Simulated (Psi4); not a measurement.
**AlO: geometry relaxation**

System: AlO (oxoaluminum), multiplicity 2.
Method: HF/cc-pVDZ, UHF (Psi4 1.11).

The run did not end well. The geometry comes from this level: GFN2-xTB.

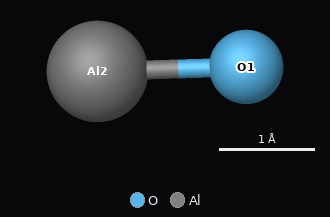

**Figure 1.** The starting structure (ball-and-stick view, seen at a tilt; atoms are numbered from 1 in the order of the input). Sticks mark near contacts.

Input file (alo_ase.py):
```python
import numpy as np
from ase.calculators.psi4 import Psi4
from ase.io import read
from ase.optimize import BFGS

a = read('alo.xyz')
calc = Psi4(atoms=a, method='hf', basis='cc-pVDZ', memory='1600MB', num_threads=1, charge=0, multiplicity=2, label='psi4-calc', reference='uhf')
a.calc = calc

opt = BFGS(a)
done = opt.run(fmax=0.01, steps=40)
print('converged:', done)
for s, p in zip(a.symbols, a.positions):
    print(f'{s:2s} {p[0]:12.6f} {p[1]:12.6f} {p[2]:12.6f}')
```

File alo.xyz:
```
2
AlO
O      0.000000     0.000000     0.000000
Al     0.000000     0.000000     1.570050
```

Command:
```bash
python alo_ase.py
```

Output:
```
gradient() will perform analytic gradient computation.

   => Loading Basis Set <=

    Name: CC-PVDZ
    Role: ORBITAL
    Keyword: BASIS

         ---------------------------------------------------------
                                   SCF
                              UHF Reference
                        1 Threads,   1525 MiB Core
         ---------------------------------------------------------

  ==> Geometry <==

    Molecular point group: c1
    Full point group: C_inf_v

    Geometry (in Angstrom), charge = 0, multiplicity = 2:

       Center              X                  Y                   Z               Mass
    ------------   -----------------  -----------------  -----------------  -----------------
         O           -0.000000000000     0.000000000000    -1.080033541432    15.994914619570
         AL           0.000000000000    -0.000000000000     0.640254233919    26.981538530000

  Running in c1 symmetry.

  Rotational constants: A = ************  B =      0.56725  C =      0.56725 [cm^-1]
  Rotational constants: A = ************  B =  17005.79451  C =  17005.79451 [MHz]
  Nuclear repulsion =   31.991409052748764

  Charge       = 0
  Multiplicity = 2
  Electrons    = 21
  Nalpha       = 11
  Nbeta        = 10

  ==> Algorithm <==

  SCF Algorithm Type is DF.
  DIIS enabled.
  MOM disabled.
  Fractional occupation disabled.
  Guess Type is SAD.
  Energy threshold   = 1.00e-08
  Density threshold  = 1.00e-08
  Integral threshold = 1.00e-12

  ==> Primary Basis <==

  Basis Set: CC-PVDZ
    Blend: CC-PVDZ
    Number of shells: 14
    Number of basis functions: 32
    Number of Cartesian functions: 34
    Spherical Harmonics?: true
    Max angular momentum: 2

   => Loading Basis Set <=

    Name: (CC-PVDZ AUX)
    Role: JKFIT
    Keyword: DF_BASIS_SCF

  ==> Integral Setup <==

  DFHelper Memory: AOs need 0.002 GiB; user supplied 1.118 GiB.
  SCF_SUBTYPE=INCORE selected. In-core MEM_DF algorithm will be used.
  Using in-core AOs.

  ==> MemDFJK: Density-Fitted J/K Matrices <==

    J tasked:                   Yes
    K tasked:                   Yes
    wK tasked:                   No
    Memory [MiB]:              1144
    Algorithm:                 Core
    Schwarz Cutoff:           1E-12
    Mask sparsity (%):       0.0000
    Fitting Condition:        1E-10

   => Auxiliary Basis Set <=

  Basis Set: (CC-PVDZ AUX)
    Blend: CC-PVDZ-JKFIT
    Number of shells: 60
    Number of basis functions: 182
    Number of Cartesian functions: 211
    Spherical Harmonics?: true
    Max angular momentum: 3

  Minimum eigenvalue in the overlap matrix is 3.5285492991E-02.
  Reciprocal condition number of the overlap matrix is 1.2592235682E-02.
    Using symmetric orthogonalization.

  ==> Pre-Iterations <==

  SCF Guess: Superposition of Atomic Densities via on-the-fly atomic UHF (no occupation information).

   -------------------------
    Irrep   Nso     Nmo
   -------------------------
     A         32      32
   -------------------------
    Total      32      32
   -------------------------

  ==> Iterations <==

                           Total Energy        Delta E     RMS |[F,P]|

   @DF-UHF iter SAD:  -315.65037710671652   -3.15650e+02   0.00000e+00
   @DF-UHF iter   1:  -316.42851130301000   -7.78134e-01   2.22377e-02 ADIIS/DIIS
   @DF-UHF iter   2:  -315.62565120890292    8.02860e-01   4.54998e-02 ADIIS/DIIS
   @DF-UHF iter   3:  -316.70300214080515   -1.07735e+00   3.83137e-03 ADIIS/DIIS
   @DF-UHF iter   4:  -316.71139733665046   -8.39520e-03   1.44046e-03 ADIIS/DIIS
   @DF-UHF iter   5:  -316.71509999282517   -3.70266e-03   7.64641e-04 ADIIS/DIIS
   @DF-UHF iter   6:  -316.71816261316314   -3.06262e-03   7.85155e-04 ADIIS/DIIS
   @DF-UHF iter   7:  -316.71723049271077    9.32120e-04   7.62836e-04 ADIIS/DIIS
   @DF-UHF iter   8:  -316.70036030901178    1.68702e-02   2.76023e-03 ADIIS/DIIS
   @DF-UHF iter   9:  -316.70176051601362   -1.40021e-03   2.53791e-03 ADIIS/DIIS
[... 81 lines of further cycles ...]
   @DF-UHF iter  91:  -316.70643840279030   -6.60996e-04   7.75538e-04 ADIIS/DIIS
   @DF-UHF iter  92:  -316.70655075886822   -1.12356e-04   8.94721e-04 ADIIS/DIIS
   @DF-UHF iter  93:  -316.70606402258676    4.86736e-04   7.70898e-04 ADIIS/DIIS
   @DF-UHF iter  94:  -316.70584668934833    2.17333e-04   7.40126e-04 ADIIS/DIIS
   @DF-UHF iter  95:  -316.70459226510593    1.25442e-03   7.91050e-04 ADIIS/DIIS
   @DF-UHF iter  96:  -316.70446769174401    1.24573e-04   8.10103e-04 ADIIS/DIIS
   @DF-UHF iter  97:  -316.70389747114780    5.70221e-04   8.33493e-04 ADIIS/DIIS
   @DF-UHF iter  98:  -316.70513611426600   -1.23864e-03   6.12976e-04 ADIIS/DIIS
   @DF-UHF iter  99:  -316.70423569715319    9.00417e-04   6.18014e-04 ADIIS/DIIS
   @DF-UHF iter 100:  -316.70503873517384   -8.03038e-04   5.65889e-04 ADIIS/DIIS

PsiException: Could not converge SCF iterations in 100 iterations.

  Failed to converge.
```

Standard output:
```
Memory set to   1.490 GiB by Python driver.
  Threads set to 1 by Python driver.

  Memory set to   1.490 GiB by Python driver.
  Threads set to 1 by Python driver.
      Step     Time          Energy          fmax
BFGS:    0 17:26:19    -8618.589286        5.258322
Traceback (most recent call last):
  [frames left out]
psi4.driver.p4util.exceptions.SCFConvergenceError: Could not converge SCF iterations in 100 iterations.
```

What the run reported:

- outcome: not converged
- basis functions: 32
- hardware: 1 thread of Intel Xeon (Sapphire Rapids), 64 GiB of memory available, shared host
- wall time: 2.8 s
- peak memory: 0.26 GiB

The run did not converge: “psi4.driver.p4util.exceptions.SCFConvergenceError: Could not converge SCF iterations in 100 iterations.” Its last values aren't those of a finished run.
